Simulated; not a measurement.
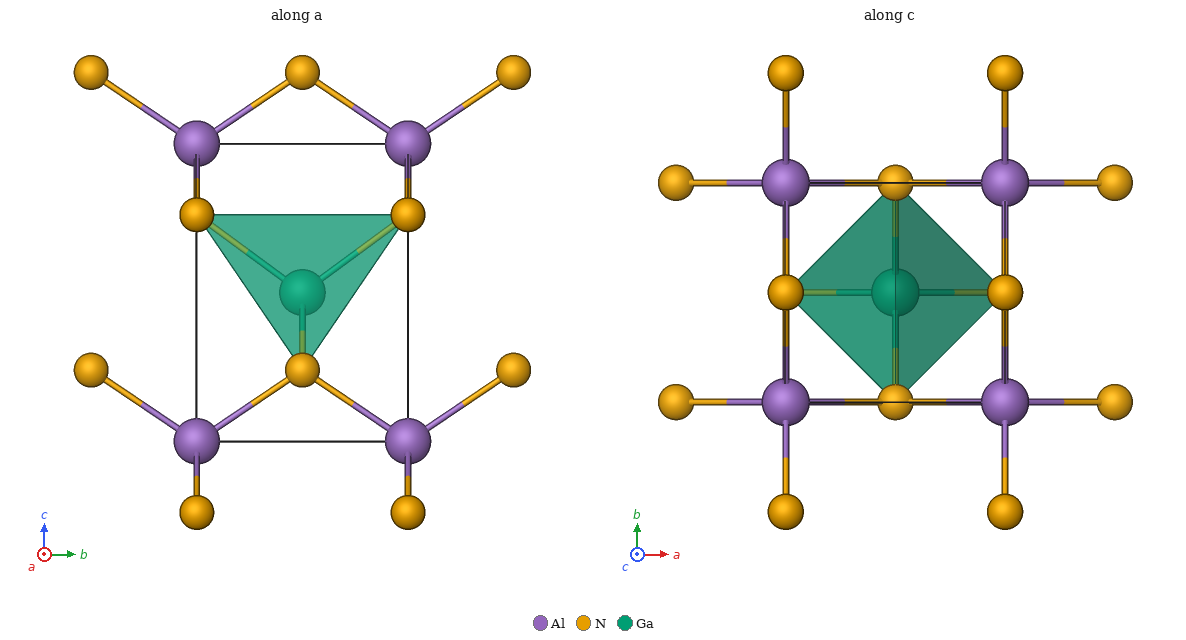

The crystal in a polyhedral representation, seen along the a axis and along the c axis. The edges of the conventional unit cell are marked. Some atoms of the next cells are drawn as well.

AlGaN2, space group P-4m2 (No. 115), a = 3.14 Å, b = 3.14 Å, c = 4.42 Å, α = 90.00°, β = 90.00°, γ = 90.00°.

The calculation used an electronic-structure code, difference of finished runs, DFT, r2SCAN, plane waves, PAW, with a cutoff energy of 500 eV.

Question: How large a gap does the method give, if there is one?

Answer: An insulator at this level, with a gap of 3.37 eV.

The structure was taken from a structure type filled with these elements by a generator (whether the compound takes this form wasn't checked). Earlier steps of the study may have refined or changed the cell and positions. An electronic-structure calculation with the program was run on it.
